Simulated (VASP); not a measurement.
**Run report: MoN2, geometry relaxation (part 1 of 4)**

- system: MoN2 (R3m, 3 atoms in the cell)
- method: Kohn-Sham DFT of a periodic cell, LDA, VASP PAW LDA potentials, recommended, no spin polarisation (VASP 6.6.1)

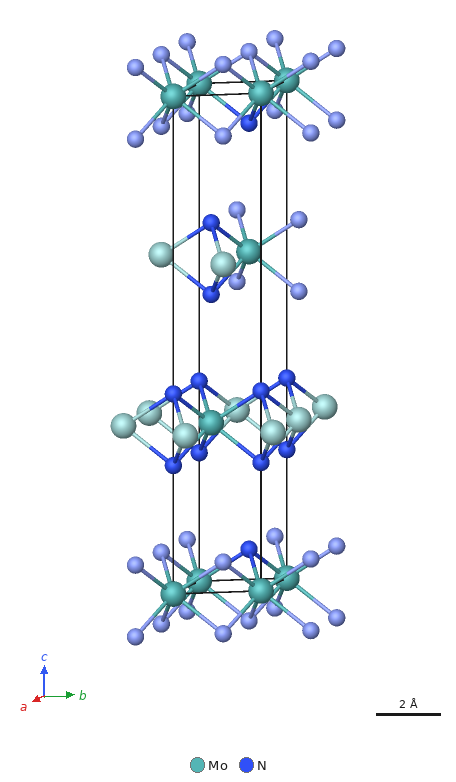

The starting structure (ball-and-stick view of the cell 3 times as large as that of the calculation, set on its symmetry axes, seen slightly off an axis; neighbours outside the cell are drawn fainter). Near neighbours in the crystal (not all of them lie inside the picture): Mo has 6 N at 1.98 to 2.04 Å; N has 3 Mo at 1.98 to 2.04 Å.

INCAR
```
PREC     = Accurate       # precision mode
ENCUT    = 600            # plane-wave cutoff, eV
EDIFF    = 1E-6           # SCF threshold, eV
ISMEAR   = 0              # smearing method
SIGMA    = 0.03           # smearing width, eV
LREAL    = F              # projectors in reciprocal space
LASPH    = T              # aspherical terms in the spheres
NELM     = 80             # most SCF steps
ALGO     = Normal         # electronic algorithm
ISIF     = 3              # what is computed and relaxed
LWAVE    = F              # write WAVECAR
LCHARG   = F              # write CHGCAR
GGA      = CA             # functional
IBRION   = 2              # ionic algorithm
NSW      = 90             # ionic steps
EDIFFG   = -0.01          # ionic threshold
PSTRESS  = 204.0
```

KPOINTS
```
regular mesh
0
Gamma
  12 12 11
```

POSCAR
```
MoN2
1.0
    1.4270000000      0.8238788300      5.3126666700
   -1.4270000000      0.8238788300      5.3126666700
    0.0000000000     -1.6477576700      5.3126666700
Mo N
1 2
Direct
    1.0000000000      0.0000000000      0.0000000000
    0.2580000000      0.2580000000      0.2580000000
    0.4020000000      0.4020000000      0.4020000000
```

Hardware: 1 thread of Intel Xeon @ 2.50GHz (Skylake/Cascade Lake), 64 GiB of memory available, shared host.

Launch command:
```bash
cat potpaw_LDA.64/Mo_sv/POTCAR potpaw_LDA.64/N/POTCAR > POTCAR
mpirun -np 1 vasp_std > vasp.out
```

OSZICAR
```
N       E                     dE             d eps       ncg     rms          rms(c)
DAV:   1     0.212750735890E+03    0.21275E+03   -0.14730E+04 13856   0.165E+03
DAV:   2    -0.276784089829E+02   -0.24043E+03   -0.23821E+03 17624   0.423E+02
DAV:   3    -0.353386873371E+02   -0.76603E+01   -0.75599E+01 15304   0.787E+01
DAV:   4    -0.354303935154E+02   -0.91706E-01   -0.91648E-01 19456   0.815E+00
DAV:   5    -0.354310100926E+02   -0.61658E-03   -0.61648E-03 15280   0.652E-01    0.464E+01
DAV:   6    -0.343845085414E+02    0.10465E+01   -0.14529E+02 13944   0.628E+01    0.168E+01
DAV:   7    -0.295494757039E+02    0.48350E+01   -0.58308E+01 14800   0.476E+01    0.149E+01
DAV:   8    -0.293618126025E+02    0.18766E+00   -0.10393E+01 19320   0.167E+01    0.676E+00
DAV:   9    -0.289548495033E+02    0.40696E+00   -0.46915E+00 18168   0.879E+00    0.164E+00
DAV:  10    -0.289311593042E+02    0.23690E-01   -0.23826E-01 16488   0.296E+00    0.564E-01
DAV:  11    -0.289300309296E+02    0.11284E-02   -0.15512E-02 14528   0.876E-01    0.307E-01
DAV:  12    -0.289294919116E+02    0.53902E-03   -0.36760E-03 16336   0.346E-01    0.779E-02
DAV:  13    -0.289294587767E+02    0.33135E-04   -0.40331E-04 16616   0.124E-01    0.459E-02
DAV:  14    -0.289294547130E+02    0.40638E-05   -0.62154E-05 17048   0.513E-02    0.102E-02
DAV:  15    -0.289294545192E+02    0.19379E-06   -0.47893E-06 10016   0.146E-02
   1 F= -.24157781E+02 E0= -.24156712E+02  d E =-.241578E+02
       N       E                     dE             d eps       ncg     rms          rms(c)
DAV:   1    -0.362363041593E+02   -0.73068E+01   -0.21072E+02 15208   0.170E+02    0.500E+01
DAV:   2    -0.303753833506E+02    0.58609E+01   -0.71285E+01 15248   0.638E+01    0.120E+01
DAV:   3    -0.284154898728E+02    0.19599E+01   -0.12701E+01 14328   0.248E+01    0.834E+00
DAV:   4    -0.281348816533E+02    0.28061E+00   -0.28343E+00 16424   0.155E+01    0.460E+00
DAV:   5    -0.281133796775E+02    0.21502E-01   -0.27878E-01 18160   0.306E+00    0.375E+00
DAV:   6    -0.281173970903E+02   -0.40174E-02   -0.31938E-02 16624   0.148E+00    0.182E+00
DAV:   7    -0.281166044559E+02    0.79263E-03   -0.31833E-02 14480   0.144E+00    0.320E-01
DAV:   8    -0.281163769449E+02    0.22751E-03   -0.29172E-03 16288   0.361E-01    0.191E-01
DAV:   9    -0.281162896131E+02    0.87332E-04   -0.83286E-04 15776   0.249E-01    0.228E-02
DAV:  10    -0.281162831317E+02    0.64814E-05   -0.67069E-05 15208   0.544E-02    0.969E-03
DAV:  11    -0.281162824931E+02    0.63860E-06   -0.28917E-06 10672   0.126E-02
   2 F= -.24050691E+02 E0= -.24049965E+02  d E =0.107090E+00
       N       E                     dE             d eps       ncg     rms          rms(c)
DAV:   1    -0.317961594071E+02   -0.36799E+01   -0.72931E+01 13944   0.998E+01    0.220E+01
DAV:   2    -0.306817866037E+02    0.11144E+01   -0.43266E+01 14664   0.495E+01    0.112E+01
DAV:   3    -0.290546589260E+02    0.16271E+01   -0.21145E+01 13864   0.212E+01    0.772E+00
DAV:   4    -0.288420484538E+02    0.21261E+00   -0.22812E+00 17472   0.112E+01    0.212E+00
DAV:   5    -0.288010892686E+02    0.40959E-01   -0.60494E-01 20144   0.358E+00    0.134E+00
DAV:   6    -0.287958219737E+02    0.52673E-02   -0.62621E-02 17816   0.168E+00    0.493E-01
DAV:   7    -0.287958909732E+02   -0.69000E-04   -0.12636E-02 14664   0.958E-01    0.213E-01
DAV:   8    -0.287957004727E+02    0.19050E-03   -0.70968E-04 15376   0.259E-01    0.581E-02
DAV:   9    -0.287956885822E+02    0.11890E-04   -0.11824E-04 15712   0.970E-02    0.251E-02
DAV:  10    -0.287956903344E+02   -0.17522E-05   -0.45338E-06 16336   0.199E-02    0.676E-03
DAV:  11    -0.287956902716E+02    0.62751E-07   -0.40504E-07  7784   0.608E-03
   3 F= -.24350657E+02 E0= -.24349646E+02  d E =-.192876E+00
       N       E                     dE             d eps       ncg     rms          rms(c)
DAV:   1    -0.312633546082E+02   -0.24677E+01   -0.91231E+01 13856   0.973E+01    0.109E+01
DAV:   2    -0.306083179303E+02    0.65504E+00   -0.40787E+01 14208   0.358E+01    0.133E+01
DAV:   3    -0.290846523079E+02    0.15237E+01   -0.76965E+00 15200   0.189E+01    0.256E+00
DAV:   4    -0.290654211975E+02    0.19231E-01   -0.16500E+00 15368   0.747E+00    0.218E+00
DAV:   5    -0.289929837363E+02    0.72437E-01   -0.54718E-01 18224   0.402E+00    0.102E+00
DAV:   6    -0.289897951952E+02    0.31885E-02   -0.44386E-02 14008   0.140E+00    0.102E+00
DAV:   7    -0.289899950643E+02   -0.19987E-03   -0.91615E-03 17656   0.692E-01    0.189E-01
DAV:   8    -0.289894876263E+02    0.50744E-03   -0.23012E-03 17360   0.306E-01    0.682E-02
DAV:   9    -0.289894492032E+02    0.38423E-04   -0.21153E-04 15056   0.120E-01    0.246E-02
DAV:  10    -0.289894454306E+02    0.37726E-05   -0.31577E-05 18200   0.351E-02    0.743E-03
DAV:  11    -0.289894453845E+02    0.46080E-07   -0.17519E-06  8240   0.930E-03
   4 F= -.24701135E+02 E0= -.24700369E+02  d E =-.350477E+00
       N       E                     dE             d eps       ncg     rms          rms(c)
DAV:   1    -0.435459420052E+02   -0.14556E+02   -0.88298E+02 13856   0.306E+02    0.297E+01
DAV:   2    -0.329461663310E+02    0.10600E+02   -0.11794E+02 14264   0.843E+01    0.174E+01
DAV:   3    -0.297526275800E+02    0.31935E+01   -0.18213E+01 16432   0.313E+01    0.734E+00
DAV:   4    -0.287844352665E+02    0.96819E+00   -0.57806E+00 17760   0.204E+01    0.463E+00
DAV:   5    -0.287386804677E+02    0.45755E-01   -0.57735E-01 17312   0.530E+00    0.307E+00
DAV:   6    -0.287332555647E+02    0.54249E-02   -0.48361E-02 16088   0.178E+00    0.185E+00
DAV:   7    -0.287327700693E+02    0.48550E-03   -0.21148E-02 18384   0.119E+00    0.414E-01
DAV:   8    -0.287320957138E+02    0.67436E-03   -0.28074E-03 17856   0.452E-01    0.133E-01
DAV:   9    -0.287320582857E+02    0.37428E-04   -0.54034E-04 15008   0.192E-01    0.166E-02
DAV:  10    -0.287320575491E+02    0.73657E-06   -0.48346E-05 15488   0.508E-02    0.123E-02
DAV:  11    -0.287320563602E+02    0.11889E-05   -0.63352E-06 12616   0.171E-02    0.356E-03
DAV:  12    -0.287320563494E+02    0.10850E-07   -0.37411E-07  7456   0.584E-03
   5 F= -.25016314E+02 E0= -.25016059E+02  d E =-.665656E+00
       N       E                     dE             d eps       ncg     rms          rms(c)
DAV:   1    -0.294863594425E+02   -0.75430E+00   -0.16297E+02 13856   0.135E+02    0.149E+01
DAV:   2    -0.290960462077E+02    0.39031E+00   -0.48224E+00 15992   0.217E+01    0.787E+00
DAV:   3    -0.289725243112E+02    0.12352E+00   -0.14179E+00 16512   0.755E+00    0.294E+00
DAV:   4    -0.289250461993E+02    0.47478E-01   -0.59877E-01 16696   0.487E+00    0.689E-01
DAV:   5    -0.289206731337E+02    0.43731E-02   -0.36740E-02 16928   0.149E+00    0.436E-01
DAV:   6    -0.289203353378E+02    0.33780E-03   -0.54284E-03 19032   0.512E-01    0.260E-01
DAV:   7    -0.289202959678E+02    0.39370E-04   -0.10088E-03 18096   0.221E-01    0.336E-02
DAV:   8    -0.289202930357E+02    0.29320E-05   -0.77094E-05 16656   0.659E-02    0.153E-02
DAV:   9    -0.289202919449E+02    0.10908E-05   -0.88699E-06 17200   0.225E-02    0.589E-03
DAV:  10    -0.289202919319E+02    0.13005E-07   -0.14215E-06  7672   0.826E-03
   6 F= -.25035118E+02 E0= -.25034856E+02  d E =-.188042E-01
       N       E                     dE             d eps       ncg     rms          rms(c)
DAV:   1    -0.291060069159E+02   -0.18571E+00   -0.42966E+01 13856   0.681E+01    0.768E+00
DAV:   2    -0.289809115063E+02    0.12510E+00   -0.99462E-01 16480   0.977E+00    0.348E+00
DAV:   3    -0.289431164223E+02    0.37795E-01   -0.22031E-01 18360   0.338E+00    0.706E-01
DAV:   4    -0.289396467569E+02    0.34697E-02   -0.51502E-02 16104   0.142E+00    0.288E-01
DAV:   5    -0.289390676872E+02    0.57907E-03   -0.36247E-03 15008   0.514E-01    0.140E-01
DAV:   6    -0.289390585776E+02    0.91096E-05   -0.61853E-04 18624   0.178E-01    0.441E-02
DAV:   7    -0.289390452078E+02    0.13370E-04   -0.10775E-04 18368   0.727E-02    0.179E-02
DAV:   8    -0.289390462784E+02   -0.10706E-05   -0.89054E-06 15208   0.241E-02    0.774E-03
DAV:   9    -0.289390462920E+02   -0.13629E-07   -0.14902E-06  7272   0.886E-03
   7 F= -.25139431E+02 E0= -.25139244E+02  d E =-.123117E+00
       N       E                     dE             d eps       ncg     rms          rms(c)
DAV:   1    -0.296763018754E+02   -0.73726E+00   -0.13961E+02 13856   0.139E+02    0.992E+00
DAV:   2    -0.294794234741E+02    0.19688E+00   -0.11363E+01 17704   0.274E+01    0.531E+00
DAV:   3    -0.292234980981E+02    0.25593E+00   -0.21610E+00 15200   0.858E+00    0.144E+00
DAV:   4    -0.291874254761E+02    0.36073E-01   -0.26514E-01 14424   0.505E+00    0.193E+00
DAV:   5    -0.291891050332E+02   -0.16796E-02   -0.10942E-02 16344   0.937E-01    0.714E-01
DAV:   6    -0.291883557069E+02    0.74933E-03   -0.79510E-03 17632   0.772E-01    0.144E-01
DAV:   7    -0.291882426484E+02    0.11306E-03   -0.10984E-03 17608   0.247E-01    0.218E-02
DAV:   8    -0.291882397446E+02    0.29038E-05   -0.92576E-05 15840   0.784E-02    0.203E-02
DAV:   9    -0.291882390633E+02    0.68138E-06   -0.41053E-06 15792   0.172E-02
   8 F= -.25583204E+02 E0= -.25582992E+02  d E =-.443773E+00
       N       E                     dE             d eps       ncg     rms          rms(c)
DAV:   1    -0.226168170836E+02    0.65714E+01   -0.11510E+03 13856   0.374E+02    0.622E+01
DAV:   2    -0.261885391277E+02   -0.35717E+01   -0.10866E+02 17320   0.975E+01    0.950E+00
DAV:   3    -0.255337716898E+02    0.65477E+00   -0.11080E+01 17648   0.221E+01    0.952E+00
DAV:   4    -0.251858010392E+02    0.34797E+00   -0.32420E+00 16432   0.150E+01    0.428E+00
DAV:   5    -0.251653138731E+02    0.20487E-01   -0.25265E-01 15464   0.349E+00    0.184E+00
DAV:   6    -0.251669369359E+02   -0.16231E-02   -0.17158E-02 16368   0.129E+00    0.115E+00
DAV:   7    -0.251675676776E+02   -0.63074E-03   -0.27441E-03 17928   0.473E-01    0.784E-02
DAV:   8    -0.251674903673E+02    0.77310E-04   -0.59601E-04 15488   0.264E-01    0.554E-02
DAV:   9    -0.251674876035E+02    0.27638E-05   -0.38651E-05 17520   0.610E-02    0.180E-02
DAV:  10    -0.251674875928E+02    0.10723E-07   -0.14328E-06 11792   0.110E-02
   9 F= -.22107272E+02 E0= -.22106870E+02  d E =0.303216E+01
       N       E                     dE             d eps       ncg     rms          rms(c)
DAV:   1    -0.267069578452E+02   -0.15395E+01   -0.10844E+03 13856   0.368E+02    0.305E+01
DAV:   2    -0.309432861278E+02   -0.42363E+01   -0.10503E+02 17344   0.878E+01    0.149E+01
DAV:   3    -0.294802089993E+02    0.14631E+01   -0.14213E+01 16624   0.232E+01    0.138E+01
DAV:   4    -0.291907882625E+02    0.28942E+00   -0.23118E+00 15072   0.171E+01    0.183E+00
DAV:   5    -0.291668652236E+02    0.23923E-01   -0.35277E-01 16872   0.482E+00    0.128E+00
DAV:   6    -0.291607743430E+02    0.60909E-02   -0.48800E-02 17968   0.170E+00    0.824E-01
DAV:   7    -0.291611080534E+02   -0.33371E-03   -0.65466E-03 15272   0.804E-01    0.155E-01
DAV:   8    -0.291610845836E+02    0.23470E-04   -0.40974E-04 15432   0.209E-01    0.404E-02
DAV:   9    -0.291610696311E+02    0.14953E-04   -0.50752E-05 17720   0.975E-02    0.570E-03
DAV:  10    -0.291610694201E+02    0.21099E-06   -0.22467E-06 14112   0.151E-02
  10 F= -.25605255E+02 E0= -.25604994E+02  d E =-.465824E+00
       N       E                     dE             d eps       ncg     rms          rms(c)
DAV:   1    -0.291581431400E+02    0.29265E-02   -0.25802E+02 13856   0.189E+02    0.193E+01
DAV:   2    -0.290231446573E+02    0.13500E+00   -0.19401E+01 17600   0.382E+01    0.487E+00
DAV:   3    -0.286974077864E+02    0.32574E+00   -0.38929E+00 17704   0.114E+01    0.311E+00
DAV:   4    -0.286124773027E+02    0.84930E-01   -0.64628E-01 16408   0.718E+00    0.182E+00
DAV:   5    -0.286129338486E+02   -0.45655E-03   -0.18141E-02 15176   0.115E+00    0.899E-01
DAV:   6    -0.286136471308E+02   -0.71328E-03   -0.62192E-03 16504   0.740E-01    0.594E-02
DAV:   7    -0.286136076419E+02    0.39489E-04   -0.48401E-04 18256   0.187E-01    0.193E-02
DAV:   8    -0.286136009939E+02    0.66480E-05   -0.45923E-05 15432   0.615E-02    0.110E-02
DAV:   9    -0.286136002859E+02    0.70800E-06   -0.40819E-06 15648   0.165E-02
  11 F= -.25311581E+02 E0= -.25311223E+02  d E =-.172150E+00
       N       E                     dE             d eps       ncg     rms          rms(c)
DAV:   1    -0.294841911496E+02   -0.87059E+00   -0.15935E+02 13856   0.151E+02    0.115E+01
DAV:   2    -0.295474160388E+02   -0.63225E-01   -0.14445E+01 16760   0.321E+01    0.462E+00
DAV:   3    -0.292025521293E+02    0.34486E+00   -0.31407E+00 16672   0.100E+01    0.314E+00
DAV:   4    -0.291641257451E+02    0.38426E-01   -0.27578E-01 14080   0.544E+00    0.574E-01
DAV:   5    -0.291647214796E+02   -0.59573E-03   -0.10588E-02 18152   0.878E-01    0.359E-01
DAV:   6    -0.291651561284E+02   -0.43465E-03   -0.25444E-03 15856   0.399E-01    0.639E-02
DAV:   7    -0.291651586136E+02   -0.24852E-05   -0.24583E-04 17048   0.132E-01    0.226E-02
DAV:   8    -0.291651559898E+02    0.26237E-05   -0.27670E-05 15848   0.465E-02    0.231E-02
DAV:   9    -0.291651561513E+02   -0.16144E-06   -0.23059E-06 10464   0.136E-02
  12 F= -.25673055E+02 E0= -.25672710E+02  d E =-.533624E+00
       N       E                     dE             d eps       ncg     rms          rms(c)
DAV:   1    -0.291640931791E+02    0.10628E-02   -0.70979E+00 13856   0.321E+01    0.263E+00
DAV:   2    -0.291518381103E+02    0.12255E-01   -0.54759E-01 16984   0.608E+00    0.104E+00
DAV:   3    -0.291370351964E+02    0.14803E-01   -0.13919E-01 16712   0.212E+00    0.443E-01
DAV:   4    -0.291351442780E+02    0.18909E-02   -0.14638E-02 14488   0.116E+00    0.273E-01
DAV:   5    -0.291352187872E+02   -0.74509E-04   -0.24990E-04 16504   0.162E-01    0.149E-01
DAV:   6    -0.291352321964E+02   -0.13409E-04   -0.21027E-04 16096   0.102E-01    0.947E-03
DAV:   7    -0.291352314433E+02    0.75310E-06   -0.98924E-06 16512   0.257E-02
  13 F= -.25684670E+02 E0= -.25684307E+02  d E =-.545239E+00
       N       E                     dE             d eps       ncg     rms          rms(c)
DAV:   1    -0.291447482509E+02   -0.95161E-02   -0.25571E-01 13856   0.610E+00    0.495E-01
DAV:   2    -0.291443899398E+02    0.35831E-03   -0.20704E-02 16680   0.118E+00    0.203E-01
DAV:   3    -0.291437947043E+02    0.59524E-03   -0.54800E-03 16832   0.419E-01    0.925E-02
DAV:   4    -0.291437276222E+02    0.67082E-04   -0.51751E-04 14392   0.221E-01    0.462E-02
DAV:   5    -0.291437301244E+02   -0.25022E-05   -0.95944E-06 17264   0.303E-02    0.284E-02
DAV:   6    -0.291437309322E+02   -0.80784E-06   -0.70086E-06 14416   0.180E-02
  14 F= -.25685346E+02 E0= -.25684992E+02  d E =-.545915E+00
       N       E                     dE             d eps       ncg     rms          rms(c)
DAV:   1    -0.293840905739E+02   -0.24036E+00   -0.26056E+01 13920   0.635E+01    0.547E+00
DAV:   2    -0.293147000208E+02    0.69391E-01   -0.20452E+00 18856   0.125E+01    0.195E+00
DAV:   3    -0.292568498727E+02    0.57850E-01   -0.58440E-01 15344   0.411E+00    0.109E+00
DAV:   4    -0.292453763310E+02    0.11474E-01   -0.87667E-02 15776   0.282E+00    0.642E-01
DAV:   5    -0.292455854202E+02   -0.20909E-03   -0.25815E-03 15600   0.443E-01    0.452E-01
DAV:   6    -0.292457775519E+02   -0.19213E-03   -0.34378E-04 15432   0.160E-01    0.119E-01
DAV:   7    -0.292457411871E+02    0.36365E-04   -0.47556E-04 15040   0.165E-01    0.968E-03
DAV:   8    -0.292457408121E+02    0.37505E-06   -0.86928E-06 17384   0.280E-02
  15 F= -.25685113E+02 E0= -.25684845E+02  d E =0.233024E-03
```

Timing: the LDA cell relaxation behind this (3 atoms in its input) needed 2.8 h on one MPI rank of Intel Xeon Platinum 8259CL (Skylake/Cascade Lake). The machine was shared with other jobs, which can slow a run.
